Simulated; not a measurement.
Input file:

```
crystal:
  lattice:
    - [4.1955360445, 0.0, 0.0]
    - [0.0, 5.1610553966, 0.0]
    - [0.0, 0.0, 26.156306995]
  atoms:
    - { symbol: Si, position: [0.25, 0.0, 0.2867377264] }
    - { symbol: Ra, position: [0.75, 0.5, 0.3280104766] }
    - { symbol: Ra, position: [0.25, 0.0, 0.4320172556] }
    - { symbol: Si, position: [0.75, 0.5, 0.4732900057] }
    - { symbol: Si, position: [0.25, 0.5, 0.5267099943] }
    - { symbol: Ra, position: [0.75, 0.0, 0.5679827444] }
    - { symbol: Ra, position: [0.25, 0.5, 0.6719895234] }
    - { symbol: Si, position: [0.75, 0.0, 0.7132622736] }
basis:
  ecutwfc: 600
  ecutrho_ratio: 5
kpoints:
  mp_grid: { grid: [8, 7, 1] }
hamiltonian:
  xc: pbe
scf:
  occupations: { method: gaussian, width: 0.1 }
output:
  forces: true
  eigenvalues: true
  write_density: true
  write_potential: true
  elf: true
  volumetric_format: npy
efield:
  axis: 3
  dipole_correction: true
  ramp_width: 0.04
```

Run with:

```sh
dft run input.yaml --threads 2 --pin off --max-ram 5632MiB --backend cpu --events-out ev --progress --plain --runs-dir out
```

Built by placing these elements on a known structure type; not relaxed (largest force 0.8 eV/Å).

Level of theory: DFT PBE, scalar-relativistic, plane waves, PAW.

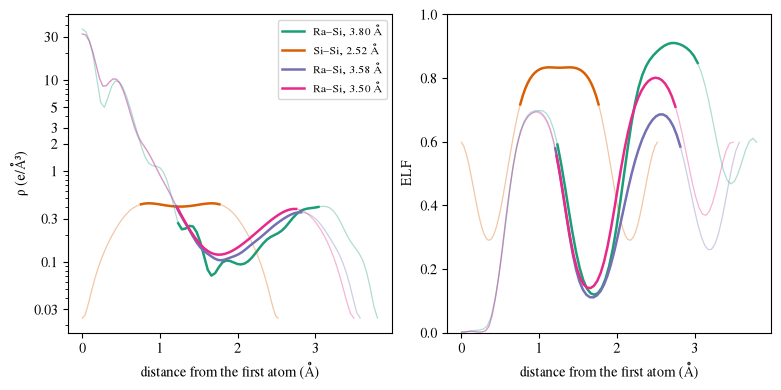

RaSi (slab). Valence charge density (pseudo) and ELF along straight lines between neighbouring atoms. Thin, pale parts lie inside the atomic spheres.

Core electrons are frozen (PAW), and the valence fields are smoothed inside the atomic spheres.

Question: What can be read from the curves?

Answer: Ra–Si (3.80 Å): the density is about 0.1 e/Å³ at the midpoint, with its minimum of 0.07 e/Å³ about 1.7 Å from Ra; the ELF peaks at about 0.90 in the valence shell of Si, 1.1 Å from its nucleus, and drops to about 0.10 between the two atoms.
Si–Si (2.52 Å): the density is about 0.41 e/Å³ at the midpoint; the ELF peaks at about 0.85 between the atoms.
Ra–Si (3.58 Å): the density is about 0.1 e/Å³ at the midpoint; the ELF peaks at about 0.70 in the valence shell of Si, 1.0 Å from its nucleus, and drops to about 0.10 between the two atoms.
Ra–Si (3.50 Å): the density is about 0.12 e/Å³ at the midpoint; the ELF peaks at about 0.80 in the valence shell of Si, 1.0 Å from its nucleus, and drops to about 0.15 between the two atoms.

Run time: the PBE single point behind this (8 atoms in its input) took 1.9 min (wall time) on 2 threads of Arm Neoverse V1, with a peak memory of 2.2 GiB. The host was shared, and the program was a development build.
